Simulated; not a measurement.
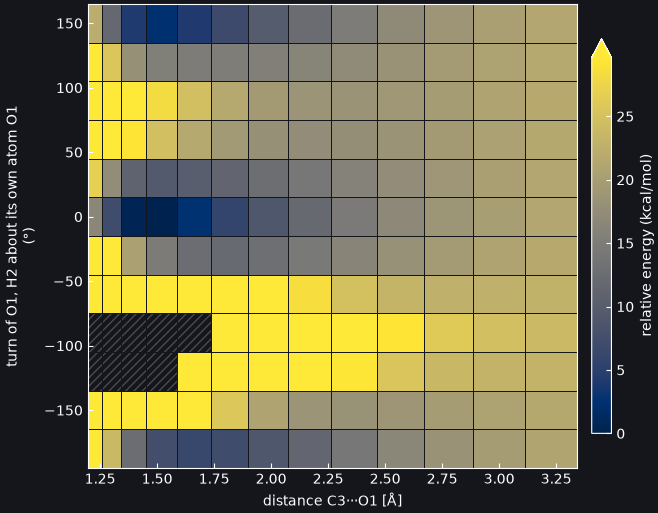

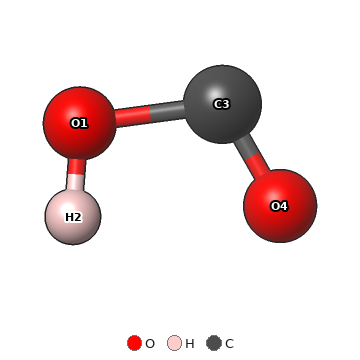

Energy landscape of CHO2, charge −1. The turn is about an axis along (−0.32, −0.95, 0.00) in the frame of the relaxed pair, normal to the line between the partners. The first coordinate is: distance C3···O1; the second: turn of O1, H2 about its own atom O1. The grid has 13 × 12 points. At 9 points there is no value (left out of the scan, as a rule where atoms come close). Points are written as (first, second). All energies are given in kcal/mol relative to the lowest grid point. Energies and slopes of some neighbouring points disagree (a jump in structure or state, or too coarse a mesh). The restricted reference is unstable at some or all points, so the energies there are unreliable. Level of theory: RHF-MP2, frozen core/def2-TZVPD.

Drawn: one coloured cell a grid point, one colour for all values above the top of the scale, hatched blanks where no value was computed. The second picture is the structure at the lowest point.

### What does the map say about the system?

The lowest grid point is at (1.514 Å, 0°). Some other grid points that lie below all their computed neighbours, which need not make them true minima: (1.514 Å, 150°) (2.3 kcal/mol higher). The highest grid point, (1.227 Å, −60°), lies 198.9 kcal/mol above the lowest.

The input of one point:

```yaml
crystal:
  periodic: [false, false, false]
  atoms:
    - { symbol: O, position_ang: [0.536116, -0.181698, -0.822064] }
    - { symbol: H, position_ang: [-0.36658, 0.123313, -1.071316] }
    - { symbol: C, position_ang: [0.467899, -0.157733, 0.690209] }
    - { symbol: O, position_ang: [-0.632624, 0.214429, 1.096503] }
total_charge: -1
basis:
  gaussian: { orbitals: def2-TZVPD }
hamiltonian:
  xc: hf
output:
  forces: true
correlation:
  method: mp2
```

The whole map (147 points run) took 8.5 min on 1 thread of Arm Neoverse V1, with other jobs on the host.
